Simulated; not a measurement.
# Stack of 1T-NbTe2 under Sb2Se3 quintuple layer, upper layer turned by 180° in a perpendicular field

Wanted: the out-of-plane response of the stack of 1T-NbTe2 under Sb2Se3 quintuple layer, upper layer turned by 180°. A positive field points along +c.

Method: plane-wave DFT, PBE-D3(BJ), built-in PAW.

**1. Starting point**

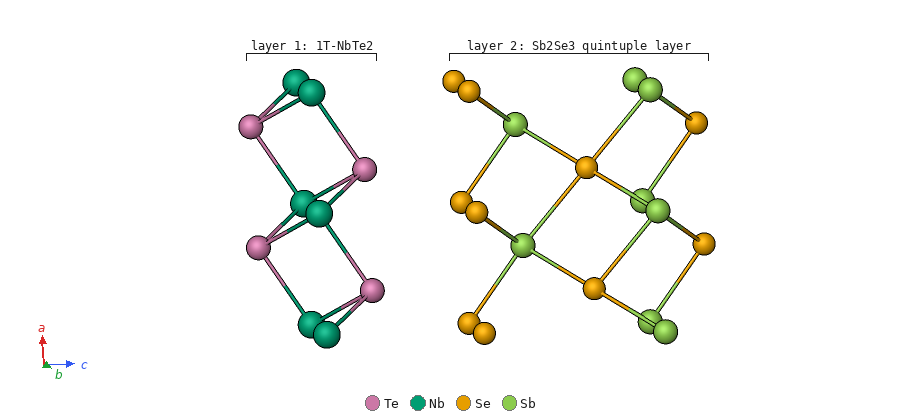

The starting structure, seen from the side, with the c axis across the page (tellurium pink, niobium teal, selenium orange, antimony green). 2×1×1 cells are drawn. Bonds to atoms that aren't drawn are left out. Some periodic images of atoms are drawn too.

The cell holds 8 atoms: 2 Te, 1 Nb, 3 Se and 2 Sb. Its edges and angles: a = 4.089 Å, b = 4.089 Å, c = 58.354 Å, α = 90.0°, β = 90.0°, γ = 120.0°. Regions: layer 1: 1T-NbTe2, 3 atoms (2 Te and 1 Nb); layer 2: Sb2Se3 quintuple layer, 5 atoms (3 Se and 2 Sb). Vacuum lies along c.

**2. Relaxing the slab**

The starting cell is a guess, so the in-plane lattice and the atoms are relaxed first, with the slab cut off from its images along the normal.

Contents of input.yaml:

```yaml
crystal:
  lattice:
    - [4.088864, 0.0, 0.0]
    - [-2.044432, 3.5410600966, 0.0]
    - [0.0, 0.0, 58.3538589785]
  atoms:
    - { symbol: Te, position: [0.6666666667, 0.3333333333, 0.3830080888] }
    - { symbol: Nb, position: [0.0, 0.0, 0.4108884984], spin: 1.0 }
    - { symbol: Te, position: [0.3333333333, 0.6666666667, 0.4387689079] }
    - { symbol: Se, position: [0.0, 0.0, 0.4936067551] }
    - { symbol: Sb, position: [0.6666666667, 0.3333333333, 0.52188252] }
    - { symbol: Se, position: [0.3333333333, 0.6666666667, 0.5552993332] }
    - { symbol: Sb, position: [0.0, 0.0, 0.5887161462] }
    - { symbol: Se, position: [0.6666666667, 0.3333333333, 0.6169919112] }
  periodic: [true, true, false]
magnetization:
  spin_polarized: true
kpoints:
  mp_grid: { grid: [12, 12, 1] }
hamiltonian:
  xc: pbe
  dispersion: d3bj
scf:
  occupations: { method: fermi_dirac, width: 0.05 }
  convergence: { dr2_threshold: 1.0e-09 }
relax:
  f_tol: 0.004
  max_steps: 90
  cell: {}
output:
  write_potential: true
  write_density: true
  volumetric_format: npy
```

The run is started by

```
dft run input.yaml --threads 4 --pin off --max-ram 12288MiB --backend cpu --events-out ev --progress --plain --runs-dir out
```

Numbers of over 12 decimals in the logs are rounded to 6 here.

The log of the run:

```text
Warning: relax.cell: scf.convergence.dr2_threshold = 1e-9 eV is looser than the 1.42983518729e-10 eV advised for a relaxation that steers and ends on the stress (1e-10 eV for each atom of the cell: 8, times the square of relax.cell.stress_2d_tol = 0.05 N/m over 23.7 Å (the atoms' height at the walk's start and 5 Å past either face), 2.114e-2 GPa, over a crystal's default 0.05). What an SCF threshold leaves in a stress goes as its square root, and in the free energy as the threshold itself, and one threshold admits the most on a small cell: [figures from the program's tests cut] Set scf.convergence.dr2_threshold to 1.42983518729e-10 eV or tighter. [rest of the remark cut]
Engine: dft, x86_64-unknown-linux-gnu
Pseudopotentials: kind: paw
Pseudopotential: Te, paw, valence charge 16, recommended cutoff 420 eV (normal), Te.paw
Pseudopotential: Nb, paw, valence charge 13, recommended cutoff 420 eV (normal), Nb.paw
Pseudopotential: Se, paw, valence charge 16, recommended cutoff 420 eV (normal), Se.paw
Pseudopotential: Sb, paw, valence charge 15, recommended cutoff 420 eV (normal), Sb.paw
Functional definition: PBE
  parameter kappa = 0.804
  parameter beta = 0.066725
  exchange = pbe_x(kappa = kappa, mu = beta*pi^2/3)
  correlation = pbe_c(beta = beta)
Crystal: 8 atoms, lattice volume = 844.900 Å³
Basis set: ecut = 420 eV, 16443 PW (Γ), exchange–correlation on 60×60×800 points (8 copies of the dense FFT grid, shifted against one another)
Bands: 75, of which v1, the nominal top of the filled ones, is band 62 counted from 1 (61 counted from 0)
Symmetry: 6 space group operations
Space group: P3m1 (ITA 156), of the structure as read, at distance tolerance 9.5e-5 Å
Magnetic group: BNS 156.49 (UNI 1279), of the structure as read, at distance tolerance 9.5e-5 Å
k-points: 19 of 144 (time reversal used)
Non-local potential: Te, projectors of the file, l = 0: 2, l = 1: 2, l = 2: 2, l = 3: 2
Non-local potential: Nb, projectors of the file, l = 0: 3, l = 1: 2, l = 2: 2, l = 3: 1
Non-local potential: Se, projectors of the file, l = 0: 2, l = 1: 2, l = 2: 3, l = 3: 1
Non-local potential: Sb, projectors of the file, l = 0: 2, l = 1: 2, l = 2: 2, l = 3: 2
PAW form: soft (Blöchl's): semilocal exchange-correlation on the pseudo side does not see the compensation charge
PAW one-centre angular grid: Te, 590 points (default); XC on 64 Gauss nodes
PAW one-centre angular grid: Nb, 590 points (default); XC on 64 Gauss nodes
PAW one-centre angular grid: Se, 590 points (default); XC on 64 Gauss nodes
PAW one-centre angular grid: Sb, 590 points (default); XC on 64 Gauss nodes
Starting moments: Σ|m| = 1 μB on 1 of 8 sites
Initial wavefunctions: pseudopotential atomic-orbital guess
Functional: x = pbe(κ = 0.804, μ = 0.219515), c = pbe(β = 0.066725)
SCF iter   1: F=—  HF=-47893.885812 eV  |F-HF|=—  |Δ(HF+E_count)|=         —  Δρ=9.56e-3 (↑9.56e-3 ↓8.91e-3)  dr2=5.92e0  dr2_m=1.55e-2  M=0.818 μB ∫|m|=0.959 μB  β_m=0.30  ethr=3.10e-3  ⟨swp⟩=14.2  Hψ=15551  notcnv=0  defer=17
Mixer restart at iter 1: flushing history
preconditioner: auto → LDOS  [metal: Δε(μ)=0.078 eV  Ē_g=8.138 eV  σ=0.050 eV  W_gap=0.35  n_scr=138 (ndim 8)  ℏωp=8.6 eV  f_vac=0.702  D(μ)=1.99/eV (n_scr^D=12)]
spin=Collinear: LDOS preconditioning applied to the charge; magnetization (m = ρ↑ − ρ↓) channel mixes plain (no charge-response kernel on spin).
SCF iter   2: F=—  HF=-47893.319161 eV  |F-HF|=—  |Δ(HF+E_count)|=   5.67e-1  Δρ=5.63e-3 (↑5.63e-3 ↓5.53e-3)  dr2=3.55e0  dr2_m=8.10e-3  M=0.802 μB ∫|m|=0.962 μB  β_m=0.30  ethr=3.10e-3  ⟨swp⟩=4.0  Hψ=5211  notcnv=0  defer=102
SCF iter   3: F=—  HF=-47893.383518 eV  |F-HF|=—  |Δ(HF+E_count)|=   6.44e-2  Δρ=4.76e-3 (↑4.67e-3 ↓4.76e-3)  dr2=4.12e0  dr2_m=5.17e-3  M=0.801 μB ∫|m|=0.976 μB  β_m=0.25  ethr=2.89e-3  ⟨swp⟩=4.2  Hψ=4868  notcnv=0  defer=96
SCF iter   4: F=—  HF=-47893.188882 eV  |F-HF|=—  |Δ(HF+E_count)|=   1.95e-1  Δρ=2.98e-3 (↑2.73e-3 ↓2.98e-3)  dr2=2.15e0  dr2_m=3.04e-3  M=0.798 μB ∫|m|=0.972 μB  β_m=0.21  ethr=2.89e-3  ⟨swp⟩=3.7  Hψ=4584  notcnv=0  defer=98
SCF iter   5: F=—  HF=-47893.123592 eV  |F-HF|=—  |Δ(HF+E_count)|=   6.53e-2  Δρ=2.20e-3 (↑1.90e-3 ↓2.20e-3)  dr2=1.97e-1  dr2_m=2.15e-3  M=0.798 μB ∫|m|=0.976 μB  β_m=0.23  ethr=1.74e-3  ⟨swp⟩=3.0  Hψ=4299  notcnv=0  defer=96
SCF iter   6: F=—  HF=-47893.144198 eV  |F-HF|=—  |Δ(HF+E_count)|=         —  Δρ=1.20e-3 (↑9.85e-4 ↓1.20e-3)  dr2=2.11e-2  dr2_m=1.00e-3  M=0.805 μB ∫|m|=0.991 μB  β_m=0.23  ethr=1.60e-4  ⟨swp⟩=3.1  Hψ=4814  notcnv=0  defer=99
SCF iter   7: F=—  HF=-47893.151209 eV  |F-HF|=—  |Δ(HF+E_count)|=   7.01e-3  Δρ=7.96e-4 (↑6.65e-4 ↓7.96e-4)  dr2=8.96e-3  dr2_m=7.38e-4  M=0.815 μB ∫|m|=1.008 μB  β_m=0.42  ethr=1.71e-5  ⟨swp⟩=2.3  Hψ=4251  notcnv=0  defer=99
SCF iter   8: F=—  HF=-47893.156817 eV  |F-HF|=—  |Δ(HF+E_count)|=   5.61e-3  Δρ=2.67e-4 (↑2.50e-4 ↓2.67e-4)  dr2=1.16e-3  dr2_m=2.95e-4  M=0.834 μB ∫|m|=1.041 μB  β_m=0.44  ethr=7.28e-6  ⟨swp⟩=2.2  Hψ=5270  notcnv=0  defer=99
SCF iter   9: F=—  HF=-47893.157497 eV  |F-HF|=—  |Δ(HF+E_count)|=   6.80e-4  Δρ=1.62e-4 (↑1.62e-4 ↓1.40e-4)  dr2=4.90e-4  dr2_m=1.44e-4  M=0.843 μB ∫|m|=1.057 μB  β_m=0.42  ethr=9.39e-7  ⟨swp⟩=3.0  Hψ=5289  notcnv=0  defer=99
SCF iter  10: F=—  HF=-47893.157585 eV  |F-HF|=—  |Δ(HF+E_count)|=   8.80e-5  Δρ=9.39e-5 (↑9.39e-5 ↓8.67e-5)  dr2=4.45e-5  dr2_m=5.82e-5  M=0.851 μB ∫|m|=1.071 μB  β_m=0.58  ethr=3.98e-7  ⟨swp⟩=2.7  Hψ=4701  notcnv=0  defer=99
SCF iter  11: F=—  HF=-47893.157648 eV  |F-HF|=—  |Δ(HF+E_count)|=   6.32e-5  Δρ=4.71e-5 (↑4.71e-5 ↓4.17e-5)  dr2=2.59e-5  dr2_m=1.12e-5  M=0.861 μB ∫|m|=1.087 μB  β_m=0.59  ethr=3.62e-8  ⟨swp⟩=3.2  Hψ=6158  notcnv=0  defer=99
SCF iter  12: F=—  HF=-47893.157657 eV  |F-HF|=—  |Δ(HF+E_count)|=   8.50e-6  Δρ=1.73e-5 (↑1.73e-5 ↓1.58e-5)  dr2=8.72e-6  dr2_m=9.50e-7  M=0.866 μB ∫|m|=1.096 μB  β_m=0.54  ethr=2.11e-8  ⟨swp⟩=3.0  Hψ=6087  notcnv=0  defer=99
SCF iter  13: F=—  HF=-47893.157660 eV  |F-HF|=—  |Δ(HF+E_count)|=   3.78e-6  Δρ=1.15e-5 (↑1.15e-5 ↓9.91e-6)  dr2=1.89e-5  dr2_m=2.04e-7  M=0.867 μB ∫|m|=1.099 μB  β_m=0.43  ethr=7.09e-9  ⟨swp⟩=3.1  Hψ=4936  notcnv=0  defer=99
SCF iter  14: F=—  HF=-47893.157662 eV  |F-HF|=—  |Δ(HF+E_count)|=   1.70e-6  Δρ=9.36e-6 (↑9.36e-6 ↓7.94e-6)  dr2=3.84e-5  dr2_m=1.44e-7  M=0.867 μB ∫|m|=1.099 μB  β_m=0.31  ethr=7.09e-9  ⟨swp⟩=2.3  Hψ=3466  notcnv=0  defer=99
SCF iter  15: F=—  HF=-47893.157661 eV  |F-HF|=—  |Δ(HF+E_count)|=   8.69e-7  Δρ=5.65e-6 (↑5.65e-6 ↓4.13e-6)  dr2=4.72e-6  dr2_m=7.02e-8  M=0.867 μB ∫|m|=1.099 μB  β_m=0.38  ethr=7.09e-9  ⟨swp⟩=1.6  Hψ=3086  notcnv=0  defer=99
[...]
preconditioner: auto → LDOS  [metal: Δε(μ)=0.094 eV  Ē_g=8.406 eV  σ=0.050 eV  W_gap=0.44  n_scr=30 (ndim 8)  ℏωp=9.1 eV  f_vac=0.706  D(μ)=2.07/eV (n_scr^D=12)]
spin=Collinear: LDOS preconditioning applied to the charge; magnetization (m = ρ↑ − ρ↓) channel mixes plain (no charge-response kernel on spin).
SCF iter   2: F=—  HF=-47893.765940 eV  |F-HF|=—  |Δ(HF+E_count)|=   4.12e-5  Δρ=9.60e-6 (↑9.60e-6 ↓9.60e-6)  dr2=8.05e-7  dr2_m=5.14e-11  M=0.000 μB ∫|m|=0.000 μB  β_m=0.51  ethr=2.69e-9  ⟨swp⟩=4.0  Hψ=7381  notcnv=0
SCF iter   3: F=—  HF=-47893.765941 eV  |F-HF|=—  |Δ(HF+E_count)|=   9.25e-7  Δρ=4.77e-6 (↑4.77e-6 ↓4.76e-6)  dr2=1.20e-6  dr2_m=3.76e-11  M=0.000 μB ∫|m|=0.000 μB  β_m=0.47  ethr=6.54e-10  ⟨swp⟩=3.0  Hψ=5897  notcnv=0
SCF iter   4: F=—  HF=-47893.765941 eV  |F-HF|=—  |Δ(HF+E_count)|=   2.18e-7  Δρ=3.11e-6 (↑3.11e-6 ↓3.11e-6)  dr2=2.20e-6  dr2_m=4.08e-11  M=0.000 μB ∫|m|=0.000 μB  β_m=0.35  ethr=6.54e-10  ⟨swp⟩=2.6  Hψ=3856  notcnv=0
SCF iter   5: F=—  HF=-47893.765941 eV  |F-HF|=—  |Δ(HF+E_count)|=   4.28e-8  Δρ=1.76e-6 (↑1.75e-6 ↓1.76e-6)  dr2=2.51e-7  dr2_m=2.62e-11  M=0.000 μB ∫|m|=0.000 μB  β_m=0.33  ethr=6.54e-10  ⟨swp⟩=1.9  Hψ=3658  notcnv=0
SCF iter   6: F=—  HF=-47893.765941 eV  |F-HF|=—  |Δ(HF+E_count)|=   9.74e-9  Δρ=8.95e-7 (↑8.95e-7 ↓8.87e-7)  dr2=1.59e-8  dr2_m=2.24e-11  M=0.000 μB ∫|m|=0.000 μB  β_m=0.35  ethr=2.04e-10  ⟨swp⟩=2.2  Hψ=3346  notcnv=0
SCF iter   7: F=—  HF=-47893.765941 eV  |F-HF|=—  |Δ(HF+E_count)|=   1.87e-8  Δρ=3.56e-7 (↑3.56e-7 ↓3.35e-7)  dr2=2.42e-9  dr2_m=2.44e-11  M=0.000 μB ∫|m|=0.000 μB  β_m=0.48  ethr=1.30e-11  ⟨swp⟩=2.6  Hψ=3886  notcnv=0
SCF iter   8: F=—  HF=-47893.765941 eV  |F-HF|=—  |Δ(HF+E_count)|=   6.50e-9  Δρ=1.36e-7 (↑1.16e-7 ↓1.36e-7)  dr2=1.24e-9  dr2_m=5.19e-12  M=0.000 μB ∫|m|=0.000 μB  β_m=0.42  ethr=1.96e-12  ⟨swp⟩=3.3  Hψ=4589  notcnv=0
SCF iter   9: F=-47893.765941 eV  HF=-47893.765941 eV  |F-HF|=2.33e-10  |Δ(HF+E_count)|=  7.28e-10  Δρ=8.86e-8 (↑5.50e-8 ↓8.86e-8)  dr2=5.43e-10  dr2_m=3.48e-12  M=0.000 μB ∫|m|=0.000 μB  ethr=1.00e-12  ⟨swp⟩=14.5  Hψ=18412  notcnv=0
the starting moments were not kept: the SCF closed with an absolute magnetisation of 2.3e-5 μB, where they sum to 1 μB in size (1 site). That is at most 0.1 of that sum. Measured as dr2_m measures the in/out step, that magnetisation stands 7.6e-11 eV from none, at or under the dr2_threshold of 1.0e-9 eV: it is no larger than a step whose dr2_m would equal this threshold.
SCF 7 converged in 9 iterations: F = -47893.765941 eV  dr2 = 5.43e-10
relax step   7: F+E_penalty+E_count = -47893.76594088 eV  Δ(F+E_penalty+E_count) = +3.501e-3 eV  max|allowed force component| = 1.930e-3 eV/Å  Δτ_max = 0.0000 Å  P = -0.007 N/m  Ω = 749.528 Å³  fix = [c, alpha, beta]  reactions: c -0.000 N/m  stress off target by 6.94e-3 N/m on what of the cell is left free  SCF on the basis re-selected at this cell (its energy is not comparable with the rows above)  (9 SCF iters)
basis re-selected at this cell: Δ(F+E_penalty+E_count) = +3.501e-3 eV, ΔP = -0.007 N/m vs the last step (what re-selecting the basis moved, of the pressure what is left beyond the Pulay correction that the steps carried, after the strain that the cell walked since its last selection, with what the two solves' SCF thresholds leave and, on support functions, any second-order correction that the steps lacked; it is no measure of the basis error at this ecutwfc). The dense FFT grid was sized anew with the basis: this SCF ran on 27×27×400 points, the steps before it on 30×30×400, so part of this shift can come from that change (see relax.cell in the input reference). [rest of the remark cut]
WARN: The output density's exchange-correlation potential varies sharply where the density is thin. Do not read a vacuum level from v_tot or v_xc, or from such a field of the output density. On a cell that repeats whose density bears no net charge and no dipole along the vacuum's axis use v_es (v_loc + v_h of the components); under efield.dipole_correction with no amplitude use v_es + v_field, which holds any externa [...]
SCF converged after 9 iterations
Magnetization: 0.0000 μB (61.5000 up, 61.5000 down)
Absolute magnetization: 0.0000 μB (∫|ρ↑−ρ↓|, with the PAW one-centre terms)
Spin contamination: 0.0000 ħ² per cell (⟨S²⟩ above its minimum at these occupations)
Per-site moments (μB) at R_I (Å): [(-1.3299933127122307e-6, 1.171556), (1.3791022444813988e-5, 1.166751), (-1.0889288092807896e-6, 1.166751), (-8.30675081475246e-8, 1.139338), (-1.5297468036408333e-8, 1.139338), (-2.330418857925184e-8, 1.218392), (-1.5912548615401147e-8, 1.138564), (-3.005863369829799e-8, 1.138564)]
Free energy (F): -47893.765941 eV
Harris-Foulkes:  -47893.765941 eV  (|F-HF|=2.33e-10)
Internal energy: -47893.747990 eV  (E = F + TS)
E sigma→0 (E₀):  -47893.756965 eV
Entropy (-TS):   -0.017951 eV (-2.244 meV/atom)
Fermi energy:    -4.704575 eV
--- Per-component energies (eV) ---
  E_band       = -3901.086847
  E_kinetic    = 1521.727229
  E_local      = -1005610.238241  (includes V_loc(G=0)·N_el)
  E_nonlocal   = -1564.337457
  E_hartree    = 501926.733044
  E_xc         = -1013.472635
  E_vxc        = -907.761726  (∫ρ·V_xc dr)
  E_paw        = -27279.739569  (= ΣΔE_a)
  E_vpaw       = -1193.940701  (= ΣTr[D̂ρ^β])
  E_aug_tail   = -0.002170  (compensation charges beyond the density's cutoff)
  E_ewald      = 484128.789336
  E_disp       = -3.207526  (pairwise vdW)
  E_smearing   = -0.017951  (= −TS)
  E_closure    = 0.000000  (closes the sum)
  Σ components = -47893.765941   (vs F -47893.765941, Δ=0.00e0)
--- Forces (eV/Å), atoms counted from 1 ---
  atom   1  Te     0.00000000     0.00000000    -0.00028208
  atom   2  Nb     0.00000000    -0.00000000    -0.00003151
  atom   3  Te    -0.00000000    -0.00000000     0.00110930
  atom   4  Se     0.00000000    -0.00000000    -0.00009360
  atom   5  Sb     0.00000000     0.00000000    -0.00192957
  atom   6  Se    -0.00000000    -0.00000000    -0.00000882
  atom   7  Sb     0.00000000    -0.00000000     0.00160091
  atom   8  Se    -0.00000000     0.00000000    -0.00036490
  max |Σ_I F_I| component: 2.74e-7 eV/Å
--- 2D stress c σ (N/m, compression-positive) ---
       -0.006939      -0.000000       0.000000
       -0.000000      -0.006939       0.000000
        0.000000       0.000000      -0.000000
  P = ½ c Tr σ = -0.0069 N/m
--- Band table (eV; the first three rows and the last of 38) ---
  k-point 0 ↑: bands = [... 58 lower, -5.0022, -4.7985, -4.7985, -4.4047, -4.1894, -4.1894, -3.9276, -3.3762, ... 9 higher]
  k-point 1 ↑: bands = [... 58 lower, -5.3294, -5.0951, -4.9123, -4.6129, -3.9423, -3.9199, -3.6423, -3.3326, ... 9 higher]
  k-point 2 ↑: bands = [... 58 lower, -5.6646, -5.4913, -5.1678, -4.7958, -3.7608, -3.6212, -3.4913, -3.0640, ... 9 higher]
  k-point 18 ↓: bands = [... 58 lower, -7.0315, -6.1640, -6.0774, -4.0162, -3.9460, -3.6971, -3.5497, -2.7902, ... 9 higher]
  the weakly bound empty levels are not read free of the cell's end (no_gap_told)
--- Relaxed structure (6 steps of the walk, 6 accepted, 1 SCFs on fresh bases) ---
  F+E_penalty+E_count = -47893.76594088 eV   max|allowed force component| = 1.930e-3 eV/Å   (the final SCF, on the basis selected at the relaxed cell)
  cell:  # Å, volume = 749.5278 Å³
    - [3.851179, 0, 0]
    - [-1.925590, 3.335219, 0]
    - [0, 0, 58.3538589785]
  atoms:
    - { symbol: Te, position: [0.666667, 0.333333, 0.382849] }
    - { symbol: Nb, position: [-2.2551405187698492e-17, -1.8503717076816678e-17, 0.413131] }
    - { symbol: Te, position: [0.333333, 0.666667, 0.443091] }
    - { symbol: Se, position: [-2.2551405187698492e-17, -1.850371707681668e-17, 0.492629] }
    - { symbol: Sb, position: [0.666667, 0.333333, 0.520709] }
    - { symbol: Se, position: [0.333333, 0.666667, 0.554028] }
    - { symbol: Sb, position: [-2.2551405187698492e-17, -1.8503717076816678e-17, 0.587350] }
    - { symbol: Se, position: [0.666667, 0.333333, 0.615376] }
```

Wall time 6.8 min (4 threads of Intel Xeon Platinum 8488C (Sapphire Rapids), shared host); peak memory 3 GiB; 27 min of CPU time.

Relaxation path:

```
step  energy less that of the first step (eV)  largest force component (eV/Å)  volume (Å³)
   1                                   0.0000                          0.8388       844.90
   2                                  -0.4539                          0.5393       794.41
   3                                  -0.6095                          0.0946       745.18
   4                                  -0.6108                          0.1103       750.15
   5                                  -0.6118                          0.0065       749.65
   6                                  -0.6118                          0.0021       749.53
  7*                                  -0.6083                          0.0019       749.53
```

Relaxation steps marked * repeat the geometry before them on a plane-wave basis chosen anew for their cell, so energy and pressure can jump there.

Forces are held to the 6 operations that the run works with; a distortion that breaks them can't arise in this run.

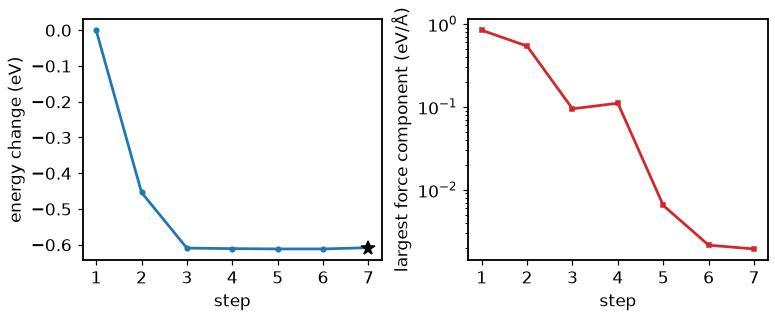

Energy and largest force along the relaxation. Stars mark steps on a basis chosen anew.

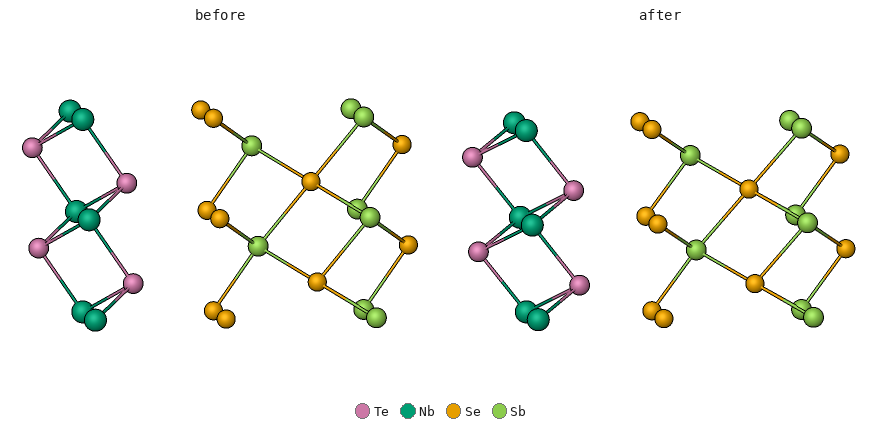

The structure before and after the relaxation, drawn at the same scale. Bonds to atoms that aren't drawn are left out.

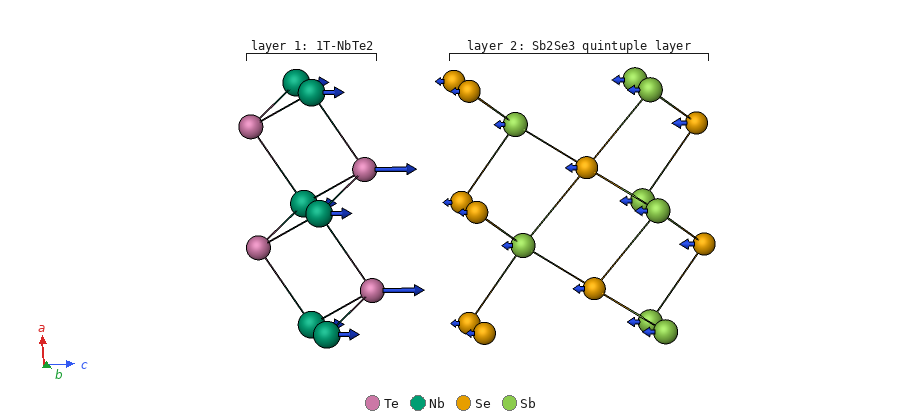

Displacements in the relaxation, exaggerated, measured against the changing cell; the longest in the cell stands for 0.25 Å. Bonds to atoms that aren't drawn are left out. 2×1×1 cells are drawn. Some periodic images of atoms are drawn too.

```
cell as run  before  after  change
      a (Å)   4.089  3.851  -5.8 %
      b (Å)   4.089  3.851  -5.8 %
```

The atoms that moved most (Å, along periodic axes as changes of fractional coordinates times the final cell, across vacuum about the mean position):

```
atom     dx     dy      dz  length
 Te3  0.000  0.000   0.252   0.252
 Nb2  0.000  0.000   0.131   0.131
 Se8  0.000  0.000  -0.094   0.094
 Sb7  0.000  0.000  -0.080   0.080
 Se6  0.000  0.000  -0.074   0.074
 Sb5  0.000  0.000  -0.068   0.068
 Se4  0.000  0.000  -0.057   0.057
 Te1  0.000  0.000  -0.009   0.009
```

Numbers from this step:

```
energy at zero smearing : -47893.7570 eV
```

The lattice constant a goes from 4.089 to 3.851 Å.

(Part 1 of 3 ends here.)

[Logs are printed without paths, hosts, clocks, repeated set-up lines and the standing remarks that a program may print on its own settings, such as how far it seeks lower states.]

[Hosts, paths, dates, database ids (printed as entryN), source tags and the programs' standing remarks are cut or masked in the printed files.]

[Maps of the electrostatic potential energy from the program leave out the sawtooth potential of an applied field or a dipole correction, so their vacuum need not be flat; planar profiles and work functions include it.]
